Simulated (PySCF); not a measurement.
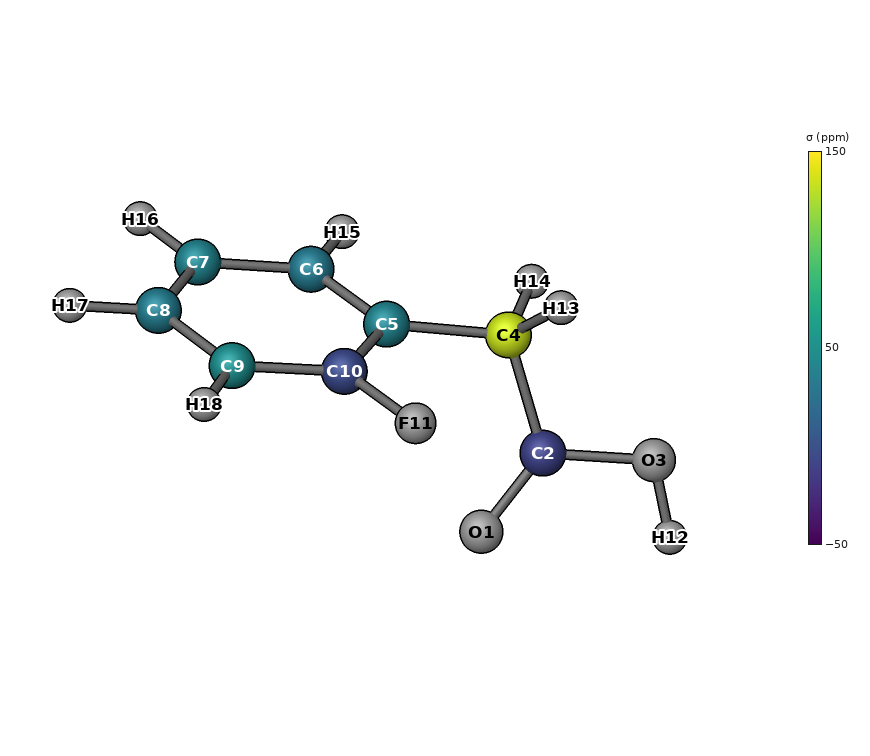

Atoms are coloured by their isotropic NMR shieldings (C only, the others grey). The computed structure is the end point of a PBE0-D3(BJ)/def2-SVP optimisation. No frequency run is at hand to confirm it as a minimum. Properties computed with GIAO WP04/pcSseg-2 NMR shielding, non-relativistic, gas phase (PySCF 2.14.0).

Give the isotropic NMR shieldings of the C atoms atom by atom.

```tsv
atom	σ (ppm)
C2	−8.6
C4	133.5
C5	39.2
C6	32.0
C7	39.8
C8	33.7
C9	48.0
C10	−4.1
```

The WP04/pcSseg-2 NMR shielding run behind this (18 atoms in its input) took 2.1 min of wall time on 2 threads of Intel Xeon Platinum 8488C, with a peak memory of 3.6 GiB. The host was shared, so the time is rough.
